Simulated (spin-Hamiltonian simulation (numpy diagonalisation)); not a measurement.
# χT and magnetisation of Ni²⁺

Computed from a spin Hamiltonian for Ni²⁺ in a powder, as isolated centres without exchange between them. Spin S = 1; g = 2.1258, 2.1309 and 2.1468 along x, y and z; D = −8760 MHz; E = −637 MHz. χ is taken as moment over field at 0.5 T.

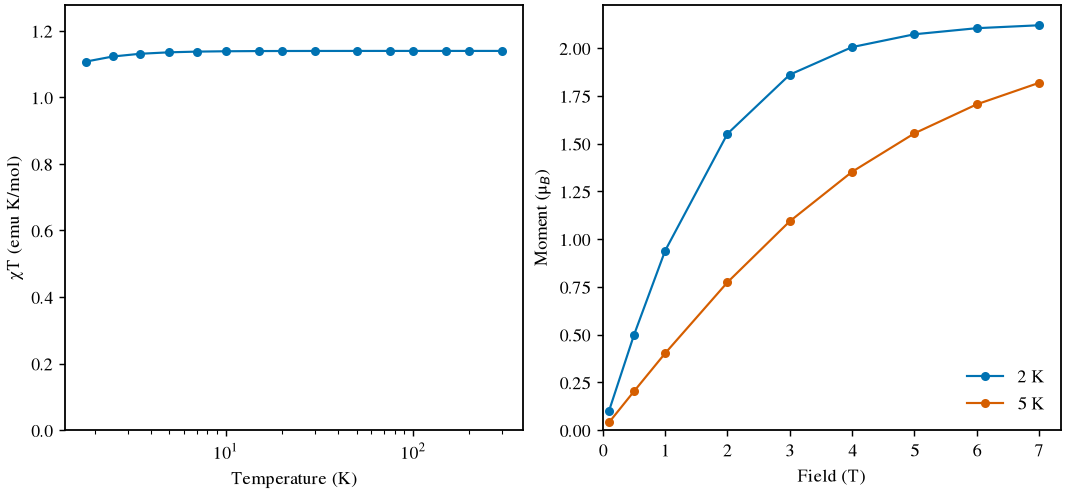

At 300 K χT is 1.139 emu K/mol, an effective moment of 3.02 μ_B. Free spins with S = 1 and these g values give the same: N_A μ_B² g² S(S + 1)/3k_B = 1.139. On cooling to 1.8 K it falls by 2.8 %. The field of 0.5 T used here begins to saturate the spins at such temperatures, which accounts for it. At 2 K and 7 T the moment is 2.12 μ_B, close to the saturation value g S = 2.13 μ_B.
